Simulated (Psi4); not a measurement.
# r2SCAN/cc-pwCVTZ (density fitting, sweep point 5) run of P3H3 (cyclo-(PH)3)

Aim: the vertical electron affinity of P3H3 (cyclo-(PH)3) at r2SCAN/cc-pwCVTZ (density fitting, sweep point 5), from 2 runs. The job is set up through a Python script.

The results are computed with Psi4 1.11.

## (1) The molecule

P3H3: 6 atoms, total charge 0, spin state singlet. The coordinates come from a GFN2-xTB relaxation.

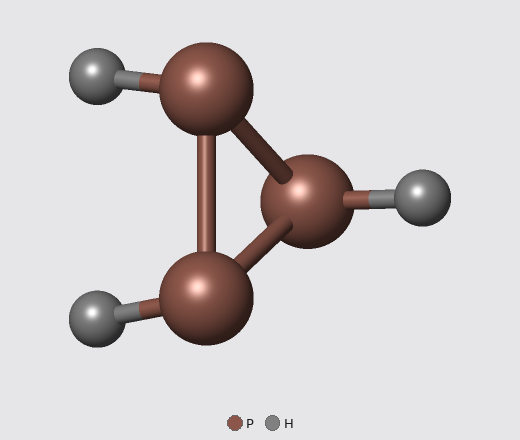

Viewed from a chosen angle; phosphorus brown, hydrogen grey.

## (2) A single-point energy at r2SCAN/cc-pwCVTZ (density fitting, sweep point 5)

run.py reads:

```python
import psi4

psi4.set_memory('1600 MB')
psi4.set_num_threads(1)
psi4.core.set_output_file('run.log', False)

m = psi4.geometry("""
0 1
P      1.079820    -0.436260     0.558450
P     -0.155940     1.281560    -0.039180
P     -0.438170    -0.654020    -0.974030
H      0.251790    -0.903660     1.587250
H     -1.185550     1.094390     0.892150
H      0.448060    -0.382020    -2.024650
symmetry c1
""")

options = {'puream': True, 'scf_type': 'df', 'dft_radial_points': 99, 'dft_spherical_points': 590}
psi4.set_options(options)

result, w = psi4.energy("r2scan/cc-pwCVTZ", molecule=m, return_wfn=True)
print(f'r2scan/cc-pwCVTZ energy: {result:.10f} Eh')
```

Launch:

```
$ python run.py
```

run.log:

```text
[...]
  Running in c1 symmetry.
[...]
  Nuclear repulsion =  199.171741553215043
[...]
  Multiplicity = 1
[...]
  Nalpha       = 24
  Nbeta        = 24
[...]
    Number of basis functions: 219
[...]
   @DF-RKS iter   1: -1025.71083548399815    2.26933e-02   3.22185e-03 ADIIS/DIIS
[...]
   @DF-RKS iter   9: -1025.84526655767081   -5.14176e-08   1.12307e-07 DIIS
[...]
    Orbital Energies [Eh]
    ---------------------
    Doubly Occupied:
       1A    -76.763618     2A    -76.763618     3A    -76.763602
       4A     -6.480365     5A     -6.480187     6A     -6.480145
       7A     -4.624317     8A     -4.623952     9A     -4.623918
      10A     -4.622786    11A     -4.622590    12A     -4.622459
      13A     -4.620680    14A     -4.620304    15A     -4.620222
      16A     -0.718335    17A     -0.538438    18A     -0.537120
      19A     -0.391516    20A     -0.357502    21A     -0.309012
      22A     -0.265707    23A     -0.253037    24A     -0.242839
[...]
  @DF-RKS Final Energy: -1025.84526655767081
   => Energetics <=
    Nuclear Repulsion Energy =            199.1717415532150426
    One-Electron Energy =               -1815.1478139563764671
    Two-Electron Energy =                 660.9591142238989505
    DFT Exchange-Correlation Energy =     -70.8283083784083374
    Empirical Dispersion Energy =           0.0000000000000000
    VV10 Nonlocal Energy =                  0.0000000000000000
    Total Energy =                      -1025.8452665576708114
[...]
 Multipole Moments:
 ------------------------------------------------------------------------------------
     Multipole            Electronic (a.u.)      Nuclear  (a.u.)        Total (a.u.)
 ------------------------------------------------------------------------------------
 L = 1.  Multiply by 2.5417464519 to convert [e a0] to [Debye]
 Dipole X            :          0.7423126           -0.9101347           -0.1678221
 Dipole Y            :          0.2850479           -0.3584380           -0.0733901
 Dipole Z            :         -0.7161702            0.8521392            0.1359691
 Magnitude           :                                                    0.2281183
[...]
```

The script printed:

```text
r2scan/cc-pwCVTZ energy: -1025.8452665577 Eh
```

It took 1.9 min on 1 thread of Intel Xeon Platinum 8259CL at 2.50GHz (Skylake/Cascade Lake), shared host; peak memory 1.4 GiB.

## (3) The doublet anion at the same level

run.py reads:

```python
import psi4

psi4.set_memory(1600000000)
psi4.set_num_threads(1)
psi4.set_output_file('psi4.out', False)

m = psi4.geometry("""
-1 2
P      1.079820    -0.436260     0.558450
P     -0.155940     1.281560    -0.039180
P     -0.438170    -0.654020    -0.974030
H      0.251790    -0.903660     1.587250
H     -1.185550     1.094390     0.892150
H      0.448060    -0.382020    -2.024650
symmetry c1
""")

psi4.set_options({
    'basis': 'cc-pwCVTZ',
    'reference': 'uks',
    'puream': True,
    'scf_type': 'df',
    'dft_radial_points': 99,
    'dft_spherical_points': 590,
    'maxiter': 150,
})

e = psi4.energy('R2SCAN', molecule=m)
print('E =', round(e, 9))
```

Launch:

```
$ python run.py
```

psi4.out:

```text
[...]
  Running in c1 symmetry.
[...]
  Nuclear repulsion =  199.171741553215043
[...]
  Multiplicity = 2
[...]
  Nalpha       = 25
  Nbeta        = 24
[...]
    Number of basis functions: 219
[...]
   @DF-UKS iter   1: -1025.54691434370511    1.86614e-01   3.79298e-03 DIIS/ADIIS
[...]
   @DF-UKS iter  11: -1025.80265827697099   -1.52941e-08   8.15165e-07 DIIS
[...]
   @S^2 Observed:                7.627319678E-01
[...]
    Orbital Energies [Eh]
    ---------------------
    Alpha Occupied:
       1A    -76.541665     2A    -76.533283     3A    -76.533255
       4A     -6.259838     5A     -6.250739     6A     -6.250676
       7A     -4.404063     8A     -4.401531     9A     -4.401118
      10A     -4.395472    11A     -4.395246    12A     -4.392521
      13A     -4.392435    14A     -4.391994    15A     -4.391837
      16A     -0.505366    17A     -0.332932    18A     -0.327083
      19A     -0.185190    20A     -0.154575    21A     -0.102622
      22A     -0.060479    23A     -0.051733    24A     -0.038801
      25A      0.135091
    Alpha Virtual:
[...]
  @DF-UKS Final Energy: -1025.80265827697099
   => Energetics <=
    Nuclear Repulsion Energy =            199.1717415532150426
    One-Electron Energy =               -1825.6335362887127758
    Two-Electron Energy =                 671.7568337610673552
    DFT Exchange-Correlation Energy =     -71.0976973025405954
    Empirical Dispersion Energy =           0.0000000000000000
    VV10 Nonlocal Energy =                  0.0000000000000000
    Total Energy =                      -1025.8026582769709876
[...]
 Multipole Moments:
 ------------------------------------------------------------------------------------
     Multipole            Electronic (a.u.)      Nuclear  (a.u.)        Total (a.u.)
 ------------------------------------------------------------------------------------
 L = 1.  Multiply by 2.5417464519 to convert [e a0] to [Debye]
 Dipole X            :          0.7247449           -0.9101347           -0.1853897
 Dipole Y            :          0.2286546           -0.3584380           -0.1297833
 Dipole Z            :         -0.8445046            0.8521392            0.0076346
 Magnitude           :                                                    0.2264318
[...]
```

On the terminal:

```text
E = -1025.802658277
```

It took 3.2 min on 1 thread of Intel Xeon Platinum 8259CL at 2.50GHz (Skylake/Cascade Lake), shared host; peak memory 1.4 GiB.

## (4) What came out

Level: r2SCAN/cc-pwCVTZ (density fitting, sweep point 5).

| quantity | value |
| --- | --- |
| singlet P3H3: total energy | -1025.84527 Eh |
| singlet P3H3: dipole moment | 0.58 D |
| singlet P3H3: HOMO energy | -6.61 eV |
| singlet P3H3: LUMO energy | -1.33 eV |
| singlet P3H3: HOMO–LUMO gap | 5.28 eV |
| doublet anion: total energy | -1025.80266 Eh |
| doublet anion: HOMO energy (highest over α and β) | 3.68 eV |
| doublet anion: LUMO energy (lowest over α and β) | 4.15 eV |
| doublet anion: ⟨S²⟩ | 0.763 |
| vertical electron affinity (to the doublet anion) | -1.159 eV |

**Reading.** The anion lies 1.16 eV (27 kcal/mol) above the neutral: the electron isn't bound at this level, and such a value depends on the basis. Without diffuse functions anions come out too high. The HOMO (doublet anion) lies at positive energy, 3.68 eV, as semi-local functionals often give for anions; only total energies tell whether the electron is bound.
